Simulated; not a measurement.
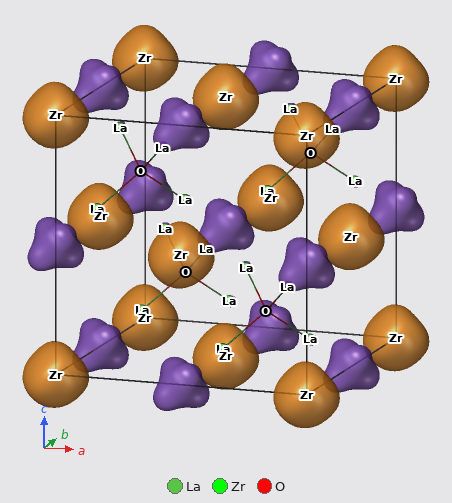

Figure. La4ZrO. Isosurfaces of the spin density (up minus down) at +0.08 (orange) and −0.08 e/Å³ (purple), seen slightly off an axis. Sticks mark near contacts.

Space group F-43m; a structure generated by program, which may or may not match a known phase; spin-polarised.

Method: DFT PBE, scalar-relativistic, plane waves, PAW.

Which atoms carry the moments, and with what signs?

The largest spin moments sit on Zr: +2.1 μB (×4) in one cell of 24 atoms, with smaller moments on other sites: La (up to −0.13 μB): parallel main moments, as they must be, since the calculation's own cell holds one magnetic site. The cell of the calculation (6 atoms) carries 0.9 μB of net spin moment.

The PBE cell relaxation behind this (6 atoms in its input) took 35 min on one thread of Intel Xeon at 2.5 GHz (Skylake/Cascade Lake), with a peak memory of 0.87 GiB. The host was shared with other jobs. The program was a development build.
